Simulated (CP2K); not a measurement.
# NEXAFS of 2-acetylfuran from linear-response TDDFT, part 2 of 2

Wanted: line positions and strengths at the C K edge of 2-acetylfuran.

CP2K 2026.2; core excitations of 2-acetylfuran by linear-response TDDFT with core-valence separation.

So far. Step 2 (Relaxing the start structure): The optimisation converged. Bond lengths (Å): C1–C2 1.514, C2–O3 1.235, C2–C4 1.466, C4–C5 1.377, C4–O8 1.388, C5–C6 1.422, C6–C7 1.372, C7–O8 1.365, C–H 1.084 to 1.100.

### Step 4. GW2X correction, C K edge

Level of this step: core excitations by linear-response TDDFT with core-valence separation, all-electron GAPW, PBEh(45%), GW2X correction of the core level (CP2K).

Changed: GW2X switched on. The orbitals of the earlier run with this functional and basis are copied in, so most of the SCF is skipped.

File run.inp:

```
&GLOBAL
  PROJECT mol
  RUN_TYPE ENERGY
  PRINT_LEVEL LOW
  PREFERRED_DIAG_LIBRARY SCALAPACK
&END GLOBAL
&FORCE_EVAL
  &DFT
    BASIS_SET_FILE_NAME EMSL_BASIS_SETS
    POTENTIAL_FILE_NAME POTENTIAL
    AUTO_BASIS RI_XAS MEDIUM
    CHARGE 0
    &MGRID
      CUTOFF 300
      REL_CUTOFF 50
      NGRIDS 5
    &END MGRID
    &QS
      METHOD GAPW
    &END QS
    &POISSON
      PERIODIC NONE
      PSOLVER WAVELET
    &END POISSON
    &SCF
      SCF_GUESS RESTART
      EPS_SCF 1.0E-07
      MAX_SCF 60
    &END SCF
    &XC
      &XC_FUNCTIONAL
        &HYB_GGA_XC_PBEH
          _BETA 0.45
        &END HYB_GGA_XC_PBEH
      &END XC_FUNCTIONAL
      &HF
        FRACTION 0.45
        &MEMORY
          MAX_MEMORY 4800
        &END MEMORY
      &END HF
    &END XC
    &XAS_TDP
      &DONOR_STATES
        DEFINE_EXCITED BY_INDEX
        ATOM_LIST 1 2 4 5 6 7
        STATE_TYPES 1s 1s 1s 1s 1s 1s
        N_SEARCH 8
        LOCALIZE
      &END DONOR_STATES
      TAMM_DANCOFF T
      N_EXCITED 30
      GRID C 150 200
      &KERNEL
        RI_REGION 3
        &XC_FUNCTIONAL
          &HYB_GGA_XC_PBEH
            _BETA 0.45
          &END HYB_GGA_XC_PBEH
        &END XC_FUNCTIONAL
        &EXACT_EXCHANGE
          FRACTION 0.45
        &END EXACT_EXCHANGE
      &END KERNEL
      &GW2X
      &END GW2X
    &END XAS_TDP
    &LOCALIZE
    &END LOCALIZE
  &END DFT
  &SUBSYS
    &CELL
      ABC 15 15 15
      PERIODIC NONE
    &END CELL
    &TOPOLOGY
      &CENTER_COORDINATES
      &END CENTER_COORDINATES
    &END TOPOLOGY
    &COORD
      C    -2.301805    0.527718   -0.056369
      C    -1.329086   -0.630911   -0.117106
      O    -1.696622   -1.804138   -0.236360
      C     0.102472   -0.326575   -0.027335
      C     1.217847   -1.133798   -0.051462
      C     2.348410   -0.281257    0.079595
      C     1.857548    0.996575    0.177219
      O     0.493559    0.997189    0.113883
      H    -3.322522    0.143954   -0.143806
      H    -2.099247    1.246208   -0.863520
      H    -2.187369    1.077600    0.888944
      H     1.199737   -2.212818   -0.152968
      H     3.393852   -0.568612    0.099988
      H     2.323225    1.968865    0.289296
    &END COORD
    &KIND C
      BASIS_SET aug-cc-pVDZ
      POTENTIAL ALL
    &END KIND
    &KIND O
      BASIS_SET aug-cc-pVDZ
      POTENTIAL ALL
    &END KIND
    &KIND H
      BASIS_SET aug-cc-pVDZ
      POTENTIAL ALL
    &END KIND
  &END SUBSYS
&END FORCE_EVAL
```

Launch:

```
> OMP_NUM_THREADS=2 cp2k.psmp -i run.inp -o run.out
```

Numbers of over 12 decimals in the logs are rounded to 6 here.

The log of the run:

```text
 [... SCF ...]
 Total energy:                                              -382.309404
 [...]
  # Start of calculations for donor state of type 1s for atom   5 of kind C
    The following localized MO(s) have been associated with the donor state(s)
    based on the overlap with the components of a minimal STO basis:
                                             Spin   MO index     overlap(sum)
                                                1          6          0.97497
    The next best overlap for spin 1 is 0.00000 for MO with index    1
    Mulliken population analysis retricted to the associated MO(s) yields:
                                                  Spin  MO index     charge
                                                     1         6      0.973
    - GW2X correction for donor MO with spin  1 and MO index    6:
                             iteration                convergence (eV)
                                     1                       11.123821
                                     2                        2.015764
                                     3                        0.026044
                                     4                        0.000004
      Final GW2X shift for this donor MO (eV):   5.939552
    Calculations done:
    First singlet XAS excitation energy (eV):                287.005950
    Ionization potentials for XPS (GW2X):                    292.553521
  # Start of calculations for donor state of type 1s for atom   7 of kind C
    The following localized MO(s) have been associated with the donor state(s)
    based on the overlap with the components of a minimal STO basis:
                                             Spin   MO index     overlap(sum)
                                                1          4          0.98523
    The next best overlap for spin 1 is 0.00000 for MO with index    1
    Mulliken population analysis retricted to the associated MO(s) yields:
                                                  Spin  MO index     charge
                                                     1         4      0.984
    - GW2X correction for donor MO with spin  1 and MO index    4:
                             iteration                convergence (eV)
[...]
Final GW2X shift for this donor MO (eV):   5.750576
    Calculations done:
    First singlet XAS excitation energy (eV):                288.152884
    Ionization potentials for XPS (GW2X):                    293.815802
  # Computing the RI 3-center Exchange integrals for batch    2(/   3) of 2 atoms of kind: C
  # Start of calculations for donor state of type 1s for atom   4 of kind C
    The following localized MO(s) have been associated with the donor state(s)
    based on the overlap with the components of a minimal STO basis:
                                             Spin   MO index     overlap(sum)
[...]
The following localized MO(s) have been associated with the donor state(s)
    based on the overlap with the components of a minimal STO basis:
                                             Spin   MO index     overlap(sum)
[...]
The next best overlap for spin 1 is 0.00000 for MO with index    1
    Mulliken population analysis retricted to the associated MO(s) yields:
                                                  Spin  MO index     charge
[...]
- GW2X correction for donor MO with spin  1 and MO index    7:
                             iteration                convergence (eV)
[...]
Final GW2X shift for this donor MO (eV):   5.981118
    Calculations done:
    First singlet XAS excitation energy (eV):                288.028561
    Ionization potentials for XPS (GW2X):                    292.484375
  # Computing the RI 3-center Exchange integrals for batch    3(/   3) of 2 atoms of kind: C
  # Start of calculations for donor state of type 1s for atom   1 of kind C
    The following localized MO(s) have been associated with the donor state(s)
    based on the overlap with the components of a minimal STO basis:
                                             Spin   MO index     overlap(sum)
[...]
The next best overlap for spin 1 is 0.00000 for MO with index    1
    Mulliken population analysis retricted to the associated MO(s) yields:
                                                  Spin  MO index     charge
[...]
- GW2X correction for donor MO with spin  1 and MO index    8:
                             iteration                convergence (eV)
[...]
Final GW2X shift for this donor MO (eV):   6.393802
    Calculations done:
    First singlet XAS excitation energy (eV):                288.604968
    Ionization potentials for XPS (GW2X):                    292.438070
  # Start of calculations for donor state of type 1s for atom   2 of kind C
    The following localized MO(s) have been associated with the donor state(s)
    based on the overlap with the components of a minimal STO basis:
                                             Spin   MO index     overlap(sum)
                                                1          3          0.98970
    The next best overlap for spin 1 is 0.00000 for MO with index    1
    Mulliken population analysis retricted to the associated MO(s) yields:
                                                  Spin  MO index     charge
                                                     1         3      0.989
    - GW2X correction for donor MO with spin  1 and MO index    3:
                             iteration                convergence (eV)
[...]
3                        0.013964
                                     4                        0.000001
      Final GW2X shift for this donor MO (eV):   6.337305
    Calculations done:
    First singlet XAS excitation energy (eV):                288.254796
    Ionization potentials for XPS (GW2X):                    295.075372
  !===========================================================================!
  !     End of TDDFPT driven X-rays absorption spectroscopy calculations      !
  !===========================================================================!
 ENERGY| Total FORCE_EVAL ( QS ) energy [hartree]           -380.425067
```

The job ended after 71 s (2 threads of Arm Neoverse V1, shared host; peak memory 3.5 GiB; 2.2 min of CPU time).

The closing ENERGY line (-380.425 Ha) differs from the SCF total energy (-382.309 Ha); it is printed after the GW2X step and isn't used here.

Against PBEh(45%) in aug-cc-pVDZ, the leading lines move by +6.40 eV (C1, to 291.06), +6.33 eV (C2, to 288.25), +5.46 eV (C4, to 287.80), +5.94 eV (C5, to 287.01), +5.98 eV (C6, to 288.03) and +5.75 eV (C7, to 288.15).

| atom | GW2X shift (eV) | core ionisation energy (eV) | leading line (eV) | term value (eV) |
| --- | --- | --- | --- | --- |
| C1 | 6.39 | 292.44 | 291.06 | 1.38 |
| C2 | 6.34 | 295.08 | 288.25 | 6.83 |
| C4 | 5.46 | 293.22 | 287.80 | 5.42 |
| C5 | 5.94 | 292.55 | 287.01 | 5.54 |
| C6 | 5.98 | 292.48 | 288.03 | 4.45 |
| C7 | 5.75 | 293.82 | 288.15 | 5.67 |

### Step 5. Another basis, C K edge

Changed: basis from aug-cc-pVDZ to 6-311G**.

File run.inp:

```
&GLOBAL
  PROJECT mol
  RUN_TYPE ENERGY
  PRINT_LEVEL LOW
  PREFERRED_DIAG_LIBRARY SCALAPACK
&END GLOBAL
&FORCE_EVAL
  &DFT
    BASIS_SET_FILE_NAME EMSL_BASIS_SETS
    POTENTIAL_FILE_NAME POTENTIAL
    AUTO_BASIS RI_XAS MEDIUM
    CHARGE 0
    &MGRID
      CUTOFF 300
      REL_CUTOFF 50
      NGRIDS 5
    &END MGRID
    &QS
      METHOD GAPW
    &END QS
    &POISSON
      PERIODIC NONE
      PSOLVER WAVELET
    &END POISSON
    &SCF
      SCF_GUESS ATOMIC
      EPS_SCF 1.0E-07
      MAX_SCF 60
    &END SCF
    &XC
      &XC_FUNCTIONAL
        &HYB_GGA_XC_PBEH
          _BETA 0.45
        &END HYB_GGA_XC_PBEH
      &END XC_FUNCTIONAL
      &HF
        FRACTION 0.45
        &MEMORY
          MAX_MEMORY 4800
        &END MEMORY
      &END HF
    &END XC
    &XAS_TDP
      &DONOR_STATES
        DEFINE_EXCITED BY_INDEX
        ATOM_LIST 1 2 4 5 6 7
        STATE_TYPES 1s 1s 1s 1s 1s 1s
        N_SEARCH 8
        LOCALIZE
      &END DONOR_STATES
      TAMM_DANCOFF T
      N_EXCITED 30
      GRID C 150 200
      &KERNEL
        RI_REGION 3
        &XC_FUNCTIONAL
          &HYB_GGA_XC_PBEH
            _BETA 0.45
          &END HYB_GGA_XC_PBEH
        &END XC_FUNCTIONAL
        &EXACT_EXCHANGE
          FRACTION 0.45
        &END EXACT_EXCHANGE
      &END KERNEL
    &END XAS_TDP
    &LOCALIZE
    &END LOCALIZE
  &END DFT
  &SUBSYS
    &CELL
      ABC 15 15 15
      PERIODIC NONE
    &END CELL
    &TOPOLOGY
      &CENTER_COORDINATES
      &END CENTER_COORDINATES
    &END TOPOLOGY
    &COORD
      C    -2.301805    0.527718   -0.056369
      C    -1.329086   -0.630911   -0.117106
      O    -1.696622   -1.804138   -0.236360
      C     0.102472   -0.326575   -0.027335
      C     1.217847   -1.133798   -0.051462
      C     2.348410   -0.281257    0.079595
      C     1.857548    0.996575    0.177219
      O     0.493559    0.997189    0.113883
      H    -3.322522    0.143954   -0.143806
      H    -2.099247    1.246208   -0.863520
      H    -2.187369    1.077600    0.888944
      H     1.199737   -2.212818   -0.152968
      H     3.393852   -0.568612    0.099988
      H     2.323225    1.968865    0.289296
    &END COORD
    &KIND C
      BASIS_SET 6-311G**
      POTENTIAL ALL
    &END KIND
    &KIND O
      BASIS_SET 6-311G**
      POTENTIAL ALL
    &END KIND
    &KIND H
      BASIS_SET 6-311G**
      POTENTIAL ALL
    &END KIND
  &END SUBSYS
&END FORCE_EVAL
```

The log of the run:

```text
 [... SCF ...]
 Total energy:                                              -382.347321
 [...]
  # Start of calculations for donor state of type 1s for atom   5 of kind C
    The following localized MO(s) have been associated with the donor state(s)
    based on the overlap with the components of a minimal STO basis:
                                             Spin   MO index     overlap(sum)
                                                1          6          0.99887
[...]
Mulliken population analysis retricted to the associated MO(s) yields:
                                                  Spin  MO index     charge
                                                     1         3      1.000
    Calculations done:
    First singlet XAS excitation energy (eV):                281.678426
  !===========================================================================!
  !     End of TDDFPT driven X-rays absorption spectroscopy calculations      !
  !===========================================================================!
 ENERGY| Total FORCE_EVAL ( QS ) energy [hartree]           -382.347321
```

Wall time 97 s (2 threads); peak memory 2.1 GiB; 2.7 min of CPU time.

Against PBEh(45%) in aug-cc-pVDZ, the leading lines move by +0.10 eV (C1, to 284.76), -0.24 eV (C2, to 281.68), -0.22 eV (C4, to 282.12), -0.22 eV (C5, to 280.85), -0.25 eV (C6, to 281.80) and -0.26 eV (C7, to 282.14); the strength of C1's goes from 0.0207 to 0.0259. The next line of C1 over the strength cut lies 0.41 eV higher, against 0.24.

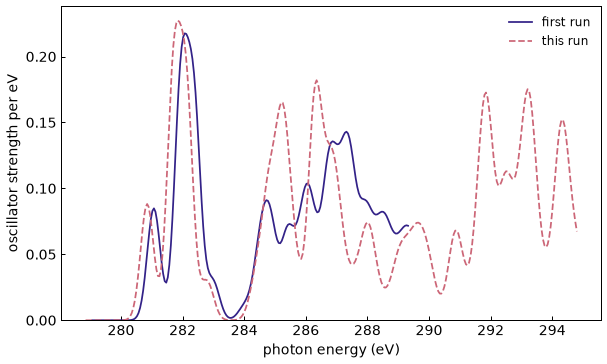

This run beside the first.

### Step 6. The C K edge level by level

| level | exact exchange (%) | C1 (eV) | C2 (eV) | C4 (eV) | C5 (eV) | C6 (eV) | C7 (eV) |
| --- | --- | --- | --- | --- | --- | --- | --- |
| PBEh(45%) | 45 | 284.66* | 281.92 | 282.34 | 281.07 | 282.05 | 282.40 |
| PBEh(45%) + GW2X | 45 | 291.06* | 288.25 | 287.80 | 287.01 | 288.03 | 288.15 |

Leading lines; a star marks one with a weaker line over the strength cut below it.

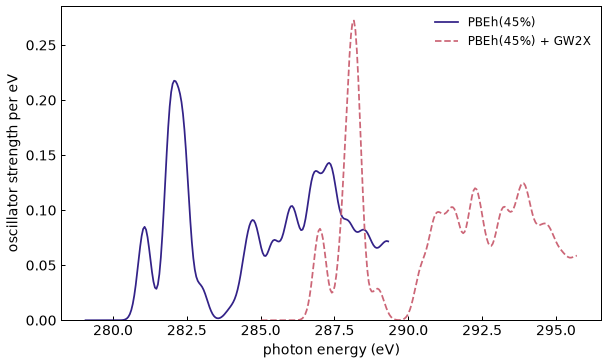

The spectrum at each level.

### Step 7. Outcome

```yaml
c_1s_ionisation_energy_pbeh_45_gw2x: C1 292.44, C2 295.08, C4 293.22, C5 292.55, C6 292.48 and C7 293.82 eV
c_k_edge_leading_lines_pbeh_45_gw2x: C1 291.06 eV, C2 288.25 eV, C4 287.80 eV, C5 287.01 eV, C6 288.03 eV and C7 288.15 eV
```

What this shows: At PBEh(45%) + GW2X the leading lines run from C5 (bonded to 2 C and H) to C1 (bonded to C and 3 H) over 4.05 eV. Not shown: BHandHLYP at the C K edge, which gave a spurious low root or one that runs against the share of exact exchange. Lines are vertical, at one geometry, with no vibrational structure. GW2X ionisation energies and lines can be off by 1 to 2 eV either way, and a good line position may hide errors that cancel. These values hold no scalar relativity, about 0.1 eV for C 1s. Rydberg lines, and the discretised continuum above threshold, depend on the basis and the box.

[Banner, clock and machine lines of the logs are left out without a mark of their own.]

[Logs are printed without paths, hosts, clocks, repeated set-up lines and the standing remarks that a program may print on its own settings, such as how far it seeks lower states.]

[Hosts, paths, dates, database ids (printed as entryN), source tags and the programs' standing remarks are cut or masked in the printed files.]
